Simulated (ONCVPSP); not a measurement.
# An ONCV potential for cobalt, from input to tests

Task: generate the file, and judge it by its errors in other configurations, its logarithmic derivatives, its ghosts and its cutoff.

Program: ONCVPSP 4.0.1.1 (patched build). Reference atom: PBEsol, scalar-relativistic, spherical and spin-unpolarised. All values are calculated.

### Step 1. Settings

The settings as typed:

```json
{"element": "cobalt (Co, Z = 27)", "type": "optimised norm-conserving Vanderbilt (ONCV)", "frozen core": "[Ne]", "valence charge": "17", "reference configuration": "3s2 3p6 3d7 4s1.75 4p0.25", "partial waves": "3s+4s: rc 1.10 bohr, ncon 4, nbas 7, qcut 8.2 1/bohr, 2 projectors; 3p+4p: rc 1.40 bohr, ncon 4, nbas 7, qcut 12.3 1/bohr, 2 projectors; 3d: rc 1.75 bohr, ncon 3, nbas 7, qcut 7.7 1/bohr, 2 projectors, debl 0.4 Ha", "local potential": "polynomial inside 1.00 bohr (lpopt 5, dvloc0 6 Ha)", "core correction": "polynomial model core, fcfact 0.7"}
```

An earlier all-electron run gives the scale for the radii.

All-electron outer shells of the reference configuration (PBEsol, scalar-relativistic, ld1.x):

```
shell  level (eV)  outermost node (bohr)  outermost maximum (bohr)
   2s     -898.55                   0.08                      0.21
   2p     -769.93                      –                      0.17
   3s     -102.63                   0.31                      0.66
   3p      -66.01                   0.28                      0.68
   3d       -8.71                      –                      0.66
   4s       -5.81                   0.96                      2.29
   4p       -1.49                   1.05                      3.17
```

### Step 2. The generation run

Contents of Co.dat:

```
# ATOM AND REFERENCE CONFIGURATION
# atsym  z   nc   nv     iexc    psfile
  Co 27.00    3    5  -116133      upf
#
#   n    l    f
    1    0    2.00
    2    0    2.00
    2    1    6.00
    3    0    2.00
    3    1    6.00
    3    2    7.00
    4    0    1.75
    4    1    0.25
#
# PSEUDOPOTENTIAL AND OPTIMIZATION
# lmax
    2
#
#   l,   rc,      ep,       ncon, nbas, qcut
    0    1.10    0.00    4    7    8.20
    1    1.40    0.00    4    7   12.30
    2    1.75    0.00    3    7    7.70
#
# LOCAL POTENTIAL
# lloc, lpopt,  rc(5),   dvloc0
    4    5    1.00    6.00
#
# VANDERBILT-KLEINMAN-BYLANDER PROJECTORs
# l, nproj, debl
    0    2    1.30
    1    2    2.10
    2    2    0.40
#
# MODEL CORE CHARGE
# icmod, fcfact, rcfact
    1    0.70    0.00
#
# LOG DERIVATIVE ANALYSIS
# epsh1, epsh2, depsh
   -5.00    5.00    0.04
#
# OUTPUT GRID
# rlmax, drl
    6.00    0.01
#
# TEST CONFIGURATIONS
# ncnf
    4
# nvcnf
#   n    l    f
    5
    3    0    2.00
    3    1    6.00
    3    2    7.00
    4    0    2.00
    4    1    0.00
#
    5
    3    0    2.00
    3    1    6.00
    3    2    7.00
    4    0    1.00
    4    1    0.00
#
    5
    3    0    2.00
    3    1    6.00
    3    2    7.00
    4    0    0.00
    4    1    0.00
#
    5
    3    0    2.00
    3    1    6.00
    3    2    7.00
    4    0    0.00
    4    1    2.00
#
```

On the command line:

```bash
$ oncvpsp.x < Co.dat > Co.out
```

What the program wrote to Co.out (without the consistency checks and plot data):

```text
ONCVPSP  (Optimized Norm-Conservinng Vanderbilt PSeudopotential)
scalar-relativistic version 4.0.1.1, modified

#   n    l    f        energy (Ha)
    1    0    2.00    -2.7878228E+02
    2    0    2.00    -3.3020989E+01
    2    1    6.00    -2.8294322E+01
    3    0    2.00    -3.7717565E+00
    3    1    6.00    -2.4257879E+00
    3    2    7.00    -3.2024468E-01
    4    0    1.75    -2.1343466E-01
    4    1    0.25    -5.4914418E-02

Reference configufation results
  iterations    34
  all-electron total energy (Ha)   -1.39186270D+03

Begin loop to  construct optimized pseudo wave functions
and semi-local pseudopoentials for all angular momenta

Calculating optimized projector #   1

 for l=   0

    Fraction of norm inside rc  0.871449
    Optimizing pswf for qcut=   8.20 a_B^-1,  ecut=  33.63 Ha
    Residual kinetic energy error=  1.26D-03 Ha

    Energy error per electron        Cutoff
         Ha          eV             Ha
         0.01000     0.27211       25.17
         0.00100     0.02721       35.56
         0.00010     0.00272       97.04
         0.00001     0.00027      136.22

Calculating optimized projector #   2

 for l=   0

    Fraction of norm inside rc  0.029737
    Optimizing pswf for qcut=   8.20 a_B^-1,  ecut=  33.63 Ha
    Residual kinetic energy error=  3.00D-04 Ha

    Energy error per electron        Cutoff
         Ha          eV             Ha
         0.01000     0.27211        9.14
         0.00100     0.02721       28.51
         0.00010     0.00272       46.48
         0.00001     0.00027      106.66

Calculating optimized projector #   1

 for l=   1

    Fraction of norm inside rc  0.941295
    Optimizing pswf for qcut=  12.31 a_B^-1,  ecut=  75.81 Ha
    Residual kinetic energy error=  1.50D-08 Ha

    Energy error per electron        Cutoff
         Ha          eV             Ha
         0.01000     0.27211       29.92
         0.00100     0.02721       38.53
         0.00010     0.00272       46.09
         0.00001     0.00027       52.18

Calculating optimized projector #   2

 for l=   1

    Fraction of norm inside rc  0.017113
    Optimizing pswf for qcut=  12.31 a_B^-1,  ecut=  75.81 Ha
    Residual kinetic energy error=  1.92D-10 Ha

    Energy error per electron        Cutoff
         Ha          eV             Ha
         0.01000     0.27211       16.60
         0.00100     0.02721       26.55
         0.00010     0.00272       35.64
         0.00001     0.00027       43.73

   Wellstate for l =  2  n =  4
     eigenvalue =   0.0798
     asymptotic potential =   0.5798
     half-point radius = 17.1467

Calculating optimized projector #   1

 for l=   2

    Fraction of norm inside rc  0.876275
    Optimizing pswf for qcut=   7.69 a_B^-1,  ecut=  29.57 Ha
    Residual kinetic energy error=  1.01D-04 Ha

    Energy error per electron        Cutoff
         Ha          eV             Ha
         0.01000     0.27211       22.49
         0.00100     0.02721       26.09
         0.00010     0.00272       31.08
         0.00001     0.00027       89.08

Calculating optimized projector #   2

 for l=   2

    Fraction of norm inside rc  0.009425
    Optimizing pswf for qcut=   7.69 a_B^-1,  ecut=  29.57 Ha
    Residual kinetic energy error=  3.60D-06 Ha

    Energy error per electron        Cutoff
         Ha          eV             Ha
         0.01000     0.27211       13.22
         0.00100     0.02721       19.90
         0.00010     0.00272       24.65
         0.00001     0.00027       28.12

Construct Vanderbilt / Kleinmman-Bylander projectors

B matrix Hermiticity error, ll=   0
   1   2    3.7314E-04

  Orthonormal projector coefficients  8.1835E+00 -8.2275E-01

B matrix Hermiticity error, ll=   1
   1   2    1.3621E-04

  Orthonormal projector coefficients -3.8031E+00 -1.1689E+00

B matrix Hermiticity error, ll=   2
   1   2    1.1073E-05

  Orthonormal projector coefficients -5.4845E+00 -2.0541E+00

Model core correction analysis
  based on d2Exc/dn_idn_j

d2excae - all-electron derivatives

   -4.240861D-02   -3.945921D-02   -2.875333D-02   -1.781645D-03
   -6.638460D-04
   -3.946626D-02   -3.788502D-02   -2.829380D-02   -1.902372D-03
   -6.580704D-04
   -2.883679D-02   -2.841097D-02   -2.510088D-02   -2.462025D-03
   -6.378778D-04
   -2.021123D-03   -2.306448D-03   -3.273824D-03   -1.512712D-03
   -2.985138D-04
   -7.482448D-04   -8.038655D-04   -9.651488D-04   -4.173858D-04
   -8.810497D-05

d2excps - pseudofunction derivatives with no core correction

   -5.097087D-02   -4.469911D-02   -2.504400D-02   -2.522317D-03
   -8.896376D-04
   -4.470678D-02   -4.266535D-02   -2.600178D-02   -2.323310D-03
   -8.483209D-04
   -2.512719D-02   -2.611885D-02   -2.676760D-02   -2.137543D-03
   -4.958196D-04
   -2.762074D-03   -2.727357D-03   -2.949365D-03   -1.481518D-03
   -2.898106D-04
   -9.740518D-04   -9.941012D-04   -8.230966D-04   -4.086608D-04
   -8.676496D-05

rms 2nd derivative error    2.784006E-03

Polynomial model core charge

d2excps - pseudofunction derivatives with core correction

   -4.130416D-02   -4.009532D-02   -2.463844D-02   -1.860011D-03
   -7.494978D-04
   -4.010219D-02   -3.955152D-02   -2.570407D-02   -2.017426D-03
   -7.543216D-04
   -2.472160D-02   -2.582108D-02   -2.682043D-02   -2.105564D-03
   -4.847520D-04
   -2.099431D-03   -2.421450D-03   -2.917386D-03   -1.436360D-03
   -2.806249D-04
   -8.338739D-04   -9.000935D-04   -8.120293D-04   -3.994752D-04
   -8.398023D-05

rms 2nd derivative error    1.488941E-03

Pseudoatom total energy -138.446192

Diagnostic tests using Vanderbilt-Kleinman-Bylander pseudopotentials
  1 or more projectors used as specified by nproj input data

   l    rcore       rmatch      e in        delta e   norm test  slope test

   0   1.1033030   1.1368017  -3.7717565  -0.0000094   1.0002166   1.0002216
   0   1.1033030   1.1368017  -0.2134347   0.0000080   1.0000715   1.0000659

   1   1.4015675   1.4441222  -2.4257879  -0.0000313   1.0001910   1.0001832
   1   1.4015675   1.4441222  -0.0549144   0.0000020   1.0000335   1.0000430

   2   1.7592895   1.8127053  -0.3202447  -0.0000751   0.9999920   0.9998964
   2   1.7592895   1.8127053   0.0797553   0.0000109   1.0001346   1.0001346

 Testing for bound ghosts
   n   l    E NL Schr. Eq   E Basis Diag.   E Cutoff

   1   0       -3.771766       -3.771738    155.44
   2   0       -0.213427        0.095459    155.44

   2   1       -2.425819       -2.425804    114.03
   3   1       -0.054912        0.156091    114.03

   3   2       -0.320320       -0.319690     83.59

 Testing for highly-localized positive-energy ghosts
       l    <radius>/rc     E Basis Diag.   E Cutoff

Test configuration 0

   n   l     f        eae           eps        diff
   1   0  2.0000 -278.78228018
   2   0  2.0000  -33.02098887
   2   1  6.0000  -28.29432226
   3   0  2.0000   -3.77175645   -3.77176583   -9.38D-06
   3   1  6.0000   -2.42578793   -2.42581920   -3.13D-05
   3   2  7.0000   -0.32024468   -0.32031980   -7.51D-05
   4   0  1.7500   -0.21343466   -0.21342666    8.00D-06
   4   1  0.2500   -0.05491442   -0.05491240    2.02D-06

    Total energies and differences
      AE_ref= -1.39186270D+03  AE_tst= -1.39186270D+03  dif=  0.00D+00
      PS_ref= -1.38446192D+02  PS_tst= -1.38446192D+02  dif=  2.04D-11
      PSP excitation error= -2.04D-11

Test configuration 1

   n   l     f        eae           eps        diff
   1   0  2.0000 -278.76397181
   2   0  2.0000  -33.00363803
   2   1  6.0000  -28.27691133
   3   0  2.0000   -3.75348965   -3.75325228    2.37D-04
   3   1  6.0000   -2.40746673   -2.40734502    1.22D-04
   3   2  7.0000   -0.30244096   -0.30228636    1.55D-04
   4   0  2.0000   -0.20173199   -0.20175734   -2.54D-05

    Total energies and differences
      AE_ref= -1.39186270D+03  AE_tst= -1.39190198D+03  dif= -3.93D-02
      PS_ref= -1.38446192D+02  PS_tst= -1.38485479D+02  dif= -3.93D-02
      PSP excitation error=  5.18D-06

Test configuration 2

   n   l     f        eae           eps        diff
   1   0  2.0000 -279.09026526
   2   0  2.0000  -33.32272460
   2   1  6.0000  -28.59660549
   3   0  2.0000   -4.07783580   -4.07936045   -1.52D-03
   3   1  6.0000   -2.73232393   -2.73337970   -1.06D-03
   3   2  7.0000   -0.62431928   -0.62579891   -1.48D-03
   4   0  1.0000   -0.46887389   -0.46861938    2.55D-04

    Total energies and differences
      AE_ref= -1.39186270D+03  AE_tst= -1.39156955D+03  dif=  2.93D-01
      PS_ref= -1.38446192D+02  PS_tst= -1.38153115D+02  dif=  2.93D-01
      PSP excitation error=  7.25D-05

Test configuration 3

psatom: WARNING lschvkbb convergence error n,l,iter=   3   1   4
ea(ii),et,emin,emax -5.943749E-02 -6.538123E-02 -6.538123E-02 -6.538123E-02
run_config: WARNING for fully non-local PS atom, stg. 1
 WARNING no output for configuration 4

Test configuration 4

   n   l     f        eae           eps        diff
   1   0  2.0000 -278.89114150
   2   0  2.0000  -33.12344556
   2   1  6.0000  -28.39712118
   3   0  2.0000   -3.88061288   -3.88263705   -2.02D-03
   3   1  6.0000   -2.53487922   -2.53624756   -1.37D-03
   3   2  7.0000   -0.42526147   -0.42714040   -1.88D-03
   4   1  2.0000   -0.10275438   -0.10270094    5.34D-05

    Total energies and differences
      AE_ref= -1.39186270D+03  AE_tst= -1.39157064D+03  dif=  2.92D-01
      PS_ref= -1.38446192D+02  PS_tst= -1.38154215D+02  dif=  2.92D-01
      PSP excitation error=  8.35D-05
```

It took 5.6 s on 1 thread of Neoverse-N1, shared host.

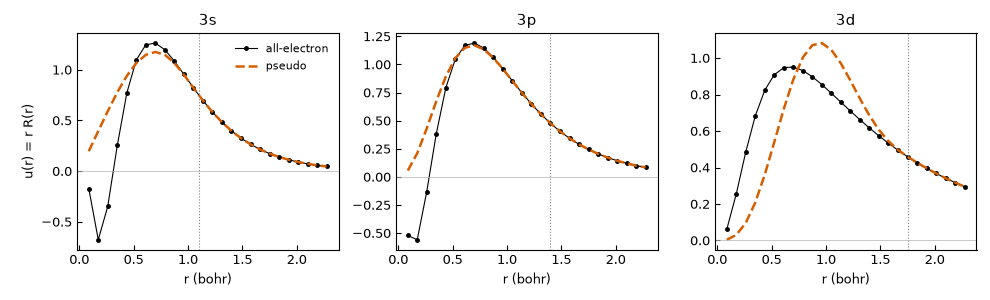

Bound waves of the atom and their pseudo partners (3s, 3p, 3d), with the matching radii dotted. The curves join 26 sampled radii, too few to resolve the innermost nodes.

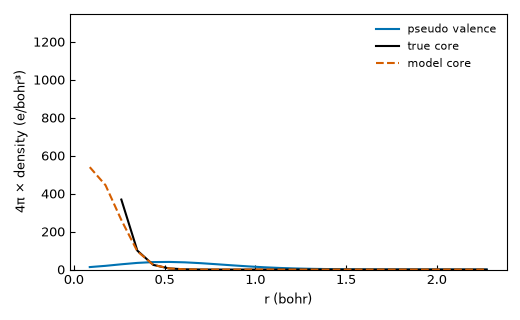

Valence density, true core and model core. The true core is left out near the nucleus, where the program caps it.

### Step 3. Transferability, from the output's test configurations

1 test gave no usable energy difference (3s2 3p6 3d7 4s0 4p0).

Excitation and ionisation energies from 3s2 3p6 3d7 4s1.75 4p0.25, with the error of the potential.

| valence configuration | charge | ΔE all-electron (eV) | error AE − PS (meV) |
| --- | --- | --- | --- |
| 3s2 3p6 3d7 4s2 4p0 | 0 | -1.069 | +0.1 |
| 3s2 3p6 3d7 4s1 4p0 | +1 | 7.977 | +2.0 |
| 3s2 3p6 3d7 4s0 4p2 | 0 | 7.947 | +2.3 |

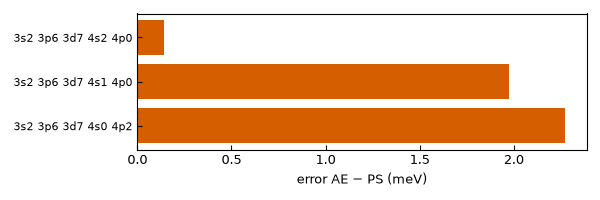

Error of the potential in each test configuration.

### Step 4. Does it scatter like the atom?

Taken from the files of the generation run. The phase is arctan(r·R′/R) of the radial function R, unwrapped, with energies in Ha. A pole is an energy at which the radial function vanishes at the test radius. The pseudo phase is shifted by a multiple of π to meet the all-electron one at the reference energy. Levels narrower than the energy grid can be missing from the poles. The last column is the largest difference on the grid between −0.5 and +0.5 Ha.

| channel | radius (bohr) | reference (Ha) | poles AE | poles PS | window around the reference with phases within 0.05 rad (Ha) | largest difference near zero (rad) |
| --- | --- | --- | --- | --- | --- | --- |
| s | 1.12 | -0.21 | -2.16 | -2.16 | the whole range | 0.000 |
| p | 1.42 | -0.05 | -1.94 | -1.94 | the whole range | 0.000 |
| d | 1.78 | -0.32 | -0.03 | -0.03 | the whole range | 0.000 |

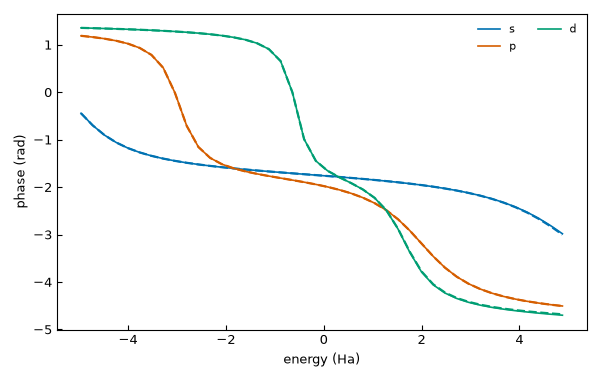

Phases by channel: all-electron solid, pseudo dashed.

### Step 5. Convergence and ghost test

Read off the output, the cutoffs (Ha) at which the residual kinetic energy of the hardest occupied pseudo-wave falls to 1 and 0.1 mHa per electron: 39 Ha and 97 Ha.

The program's own ghost test: no bound ghost flagged; no localised positive-energy state flagged.

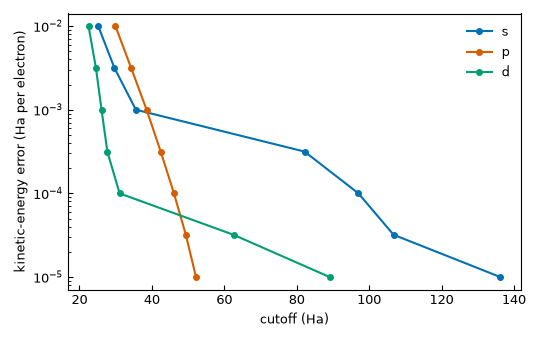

Convergence profile of the first projector's wave in each channel.

### Step 6. What came out

| quantity | value |
| --- | --- |
| cutoffs for 1 and 0.1 mHa per electron, occupied waves | 39 Ha and 97 Ha |
| bound ghosts | none found |
| GHOST(+) flags | none at low energy |
| largest test error (AE − PS) | +2.3 meV, for 3s2 3p6 3d7 4s0 4p2 (1 test unsolved) |
| largest phase difference near zero energy, channels read | 0.000 rad |
| rms error of d²Exc/dn², without and with the model core | 2.78 and 1.49 mHa |

**Reading.** By total energies transferability is very good where solved: the largest error is 2.3 meV on 7.9 eV, for 3s2 3p6 3d7 4s0 4p2. Of the tests 1 gave no usable energy difference, which is a warning in itself. By its cutoff, 39 Ha for the looser tolerance, it is hard. The tighter tolerance needs 97 Ha, and converged work needs a cutoff nearer that. No bound ghost shows below the valence levels. Near zero energy the phases of the channels with partial waves agree within 0.001 rad. These are tests on the free atom; a crystal test is still owed.
